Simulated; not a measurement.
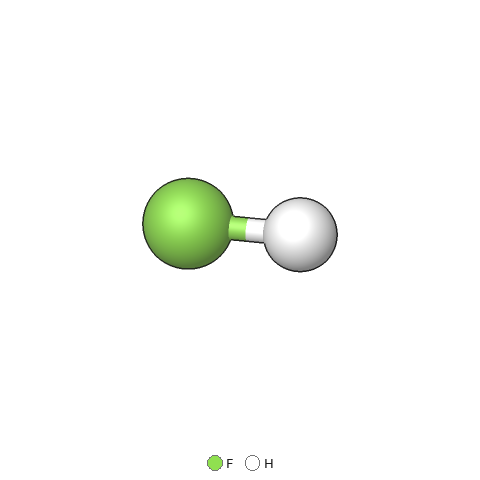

Rendered structure (ball-and-stick style). Every bond is drawn as one stick, whatever its order.

Computed geometry: PBE0-D4/def2-TZVP optimisation. No frequency run is at hand to confirm it as a minimum.

**What is the molecular formula?**

HF, 2 atoms: 1 hydrogen and 1 fluorine.

**How many bonds of each kind are drawn?**

1 F–H. Sticks follow a distance rule.

The PBE0-D4/def2-TZVP relaxation behind this (2 atoms in its input) took 0.6 s of wall time on 2 threads of Intel Xeon Platinum 8488C. The host was shared with other jobs. The program was a development build.
